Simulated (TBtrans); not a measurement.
# Transmission: Si chain with CO on top of one atom

The transmission of a Si chain with CO on top of one atom, at zero bias (PBE in SIESTA and TBtrans, DZP basis). The grey steps count the channels that the perfect lead has open at each energy, the most that could pass. The atoms stand where they were built, without relaxation. Both spins are treated alike.

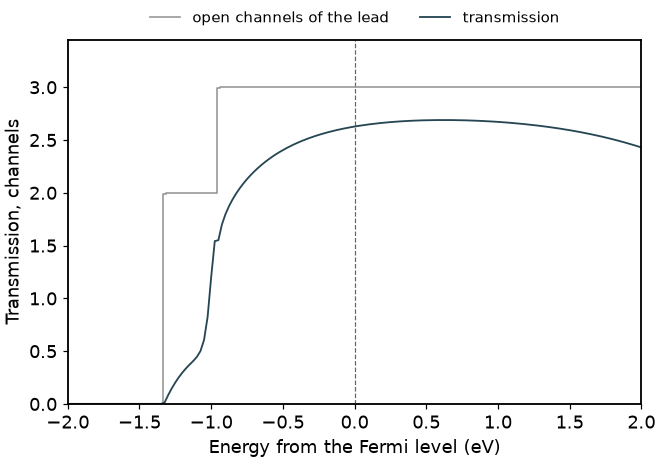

At the Fermi level the lead offers three channels for each spin, of which 2.63 get through. That makes a conductance of 2.63 G₀ (G₀ = 2e²/h). The leads are straight, evenly spaced chains, which a free chain of such atoms needn't be.

Values given without a source come from calculations.

Measured cost: 2.1 s on 2 MPI ranks of Arm Neoverse V1, shared host (TBtrans, transmission, PBE, Si13CO, 15 atoms, k-mesh 1×1×2, basis DZP, transverse mesh 1×1). The earlier runs whose files it reads are not counted.
